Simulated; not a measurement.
Abstraction of F: C2H2FN + CHBrCl → C2H2N + CHBrClF

Species: C2H2FN (fluoroacetonitrile) `N#CCF`, singlet; CHBrCl `Cl[CH]Br`, doublet; C2H2N `[CH2]C#N`, doublet; CHBrClF (bromochlorofluoromethane) `FC(Cl)Br`, singlet. A radical takes F: the energy is the difference in strength between two C–F bonds in different surroundings.

Shapes, held fixed at every level: PBE0-D4/def2-TZVP. Programs: an electronic-structure code. The zero-point and thermal change to 298 K, harmonic and unscaled (PBE0-D4/def2-TZVP), is -4.1 kJ/mol.

```
               level           kind  ΔH(298 K) (kJ/mol) core time (sum over the molecules)
         HF/def2-SVP   Hartree–Fock               -46.9                                  –
       HF/def2-TZVPP   Hartree–Fock               -47.1                                  –
    SPW92/def2-TZVPP            LDA               -44.8                              6.5 s
r2SCAN-D4/def2-TZVPP       meta-GGA               -51.4                               31 s
 BHLYP-D4/def2-TZVPP  global hybrid               -41.7                               17 s
  PBE0-D4/def2-TZVPP  global hybrid               -41.7                               17 s
   B2PLYP/def2-TZVPP  double hybrid               -35.6                               27 s
```

B2PLYP/def2-TZVPP gives ΔH(298 K) = -35.6 kJ/mol; the levels span -51.4 to -35.6. The median of the levels is -44.8. No measured value is set beside it here. Spin contamination: C2H2N (⟨S²⟩ up to 0.93). Open shells run unrestricted unless RO is named. Relativity is left out for Br unless named. Correlated rows may include outer-core shells of Br, which these sets cover unevenly. Core time is wall time times threads, on shared x86 and Arm servers, and rough.

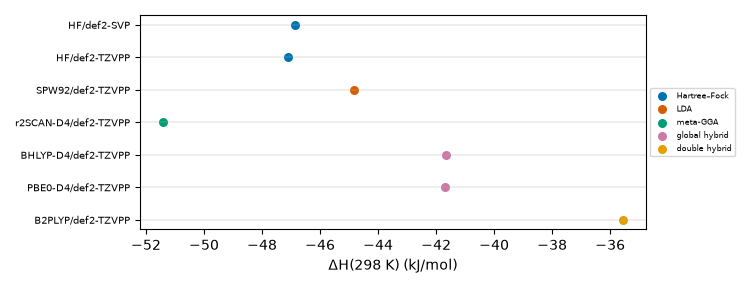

The values of the table, level by level.

Timing: 32 timed runs behind this (inputs of 4 to 6 atoms) took 0.5 to 87 s of wall time each (median 2.9 s), on 2 threads (processor not recorded). Among them: PBE0-D4/def2-TZVPP single point (4 runs), 1.1 to 3.6 s each; BHLYP-D4/def2-TZVPP single point (4 runs), 1.1 to 3.6 s each; r2SCAN-D4/def2-TZVPP single point (4 runs), 1.9 to 7 s each; PBE0-D4/def2-TZVP vibrational analysis (4 runs), 23 to 70 s each. Each time covers all that its run computed. The program was a development build.
